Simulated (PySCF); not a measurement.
```xyz
19

C     2.6873   -0.1927   -0.1765
C     1.3634    0.5333   -0.0105
C     0.1849   -0.4185   -0.1084
N    -1.1050    0.2371   -0.1540
C    -1.4152    0.9433    1.0655
C    -2.1497   -0.7018   -0.4817
H     2.8112   -0.9686    0.5843
H     3.5317    0.4937   -0.0885
H     2.7526   -0.6767   -1.1550
H     1.2509    1.3038   -0.7799
H     1.3554    1.0489    0.9543
H     0.2869   -1.0023   -1.0297
H     0.2341   -1.1470    0.7272
H    -2.3954    1.4160    0.9746
H    -0.6840    1.7297    1.2541
H    -1.4395    0.2769    1.9489
H    -1.9301   -1.1854   -1.4362
H    -3.1038   -0.1784   -0.5773
H    -2.2719   -1.4936    0.2813
```

Geometry: PBE0-D3(BJ)/def2-TZVP.

Method: PBE0/pcSseg-2, SCF density, gas phase, non-relativistic (PySCF 2.14.0).

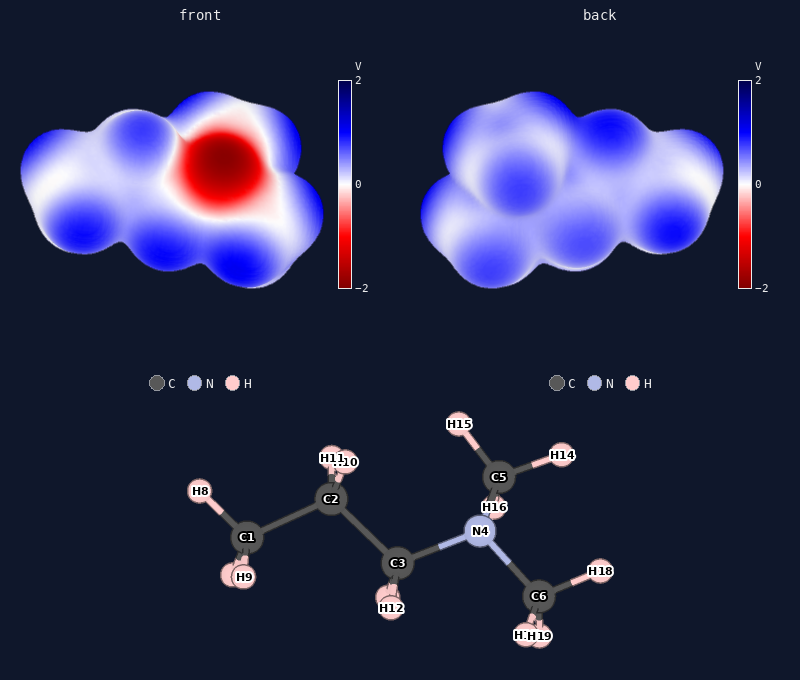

C5H13N. The electrostatic potential painted on the density surface at 0.004 e/bohr³, seen from the front and from behind; red is negative and blue positive. The bare structure is drawn below in the same view.

Q: Which sites attract a positive test charge, and which a negative one?

A: A positive charge is drawn to the negative regions and a negative charge to the positive ones. The most negative region (about −1.8 V) lies over N4, the most positive (about +1.1 V) over H14, H15, H17 and H18. N4 is a likely acceptor of a hydrogen bond.

Cost: the PBE0/pcSseg-2 NMR shielding run behind this (19 atoms in its input) took 3.7 min (wall time) on 2 threads of Intel Xeon at 2.5 GHz, with a peak memory of 2.7 GiB. The host was shared, so the time is rough.
